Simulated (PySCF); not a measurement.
**B2PLYP/cc-pVTZ run of LiH (SMILES [LiH])**

Aim: the vertical singlet–triplet gap of LiH at B2PLYP/cc-pVTZ, from 2 runs. The job is set up through a Python script.

The results are computed with PySCF 2.14.0.

6 further runs of the same task are left out: 3 that didn't finish, 3 set aside as unsound or not needed.

## (1) Starting point

The species is LiH (2 atoms), meant as a singlet with charge 0. As SMILES, `[LiH]`. The bond length is the measured one.

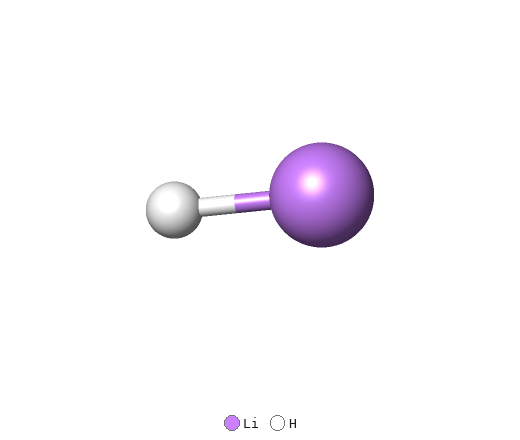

Viewed from a chosen angle; lithium purple, hydrogen white.

## (2) The energy at B2PLYP/cc-pVTZ

run.py reads:

```python
from pyscf import gto, dft, mp

molecule = gto.M(
    atom='''
Li     0.000000     0.000000     0.000000
H      0.000000     0.000000     3.015436
''',
    basis='cc-pvtz',
    verbose=3,
    max_memory=1860,
    unit='bohr',
)

mf = dft.RKS(molecule, xc='0.53*HF + 0.47*B88, 0.73*LYP')
mf.conv_tol = 1e-10
mf.grids.level = 5
mf.kernel()
if not mf.converged:
    mf = mf.newton().run(mf.mo_coeff, mf.mo_occ)

pt = mp.MP2(mf).run()
e_tot = mf.e_tot + 0.27 * pt.e_corr
print('PT2 part  %.8f' % (0.27 * pt.e_corr))
print('Final energy', e_tot)
```

Launch:

```bash
$ OMP_NUM_THREADS=1 python run.py
```

The program printed:

```text
converged SCF energy = -8.04865831576299
E(RMP2) = -8.09618563102649  E_corr = -0.0475273152634926
E(SCS-RMP2) = -8.10538458828879  E_corr = -0.0567262725257925
PT2 part  -0.01283238
Final energy -8.061490690884137
```

Wall time 1.9 s (1 thread of Arm Neoverse V1, shared host); peak memory 0.23 GiB.

## (3) The triplet at the same level

calc.py reads:

```python
from pyscf import gto, dft, mp

mol = gto.M(
    atom='Li 0.000000 0.000000 0.000000; H 0.000000 0.000000 1.595700',
    basis='cc-pvtz',
    spin=2,
    max_memory=1860,
    verbose=3,
)

mf = dft.UKS(mol, xc='0.53*HF + 0.47*B88, 0.73*LYP')
mf.conv_tol = 1e-10
mf.grids.level = 5
mf.kernel()
if not mf.converged:
    mf = mf.newton().run(mf.mo_coeff, mf.mo_occ)

pt = mp.MP2(mf).run()
e_final = mf.e_tot + 0.27 * pt.e_corr
print('PT2 part  %.8f' % (0.27 * pt.e_corr))
print('E = %.10f Eh' % e_final)
```

Launch:

```bash
$ OMP_NUM_THREADS=1 python calc.py
```

The program printed:

```text
WARN: HOMO -0.0563009940921484 >= LUMO -0.297116865405134

WARN: HOMO -0.136739115775751 >= LUMO -0.169421841645515

converged SCF energy = -7.93812985033373  <S^2> = 2.0000187  2S+1 = 3.0000125
E(UMP2) = -7.95268708412236  E_corr = -0.0145572337886246
E(SCS-UMP2) = -7.9546032025187  E_corr = -0.0164733521849621
PT2 part  -0.00393045
E = -7.9420603035 Eh
```

Run time: 2.9 s. Hardware: 1 thread of Arm Neoverse V1, shared host; peak memory 0.24 GiB.

## (4) Results

At B2PLYP/cc-pVTZ:

| quantity | value |
| --- | --- |
| singlet: total energy | -8.06149 Eh |
| singlet: dipole moment (SCF part) | 5.81 D |
| singlet: HOMO energy (SCF part's orbitals) | -6.49 eV |
| singlet: LUMO energy (SCF part's orbitals) | -0.72 eV |
| singlet: HOMO–LUMO gap (SCF part's orbitals) | 5.77 eV |
| triplet: total energy | -7.94206 Eh |
| triplet: dipole moment (SCF part) | 4.31 D |
| triplet: HOMO energy (SCF part's orbitals) (highest over α and β) | -3.62 eV |
| triplet: LUMO energy (SCF part's orbitals) (lowest over α and β) | -3.46 eV |
| triplet: ⟨S²⟩ | 2.000 |
| vertical energy of the triplet above the singlet | 3.250 eV |

**Reading.** At this shape the triplet lies 3.25 eV (75 kcal/mol) above the singlet.
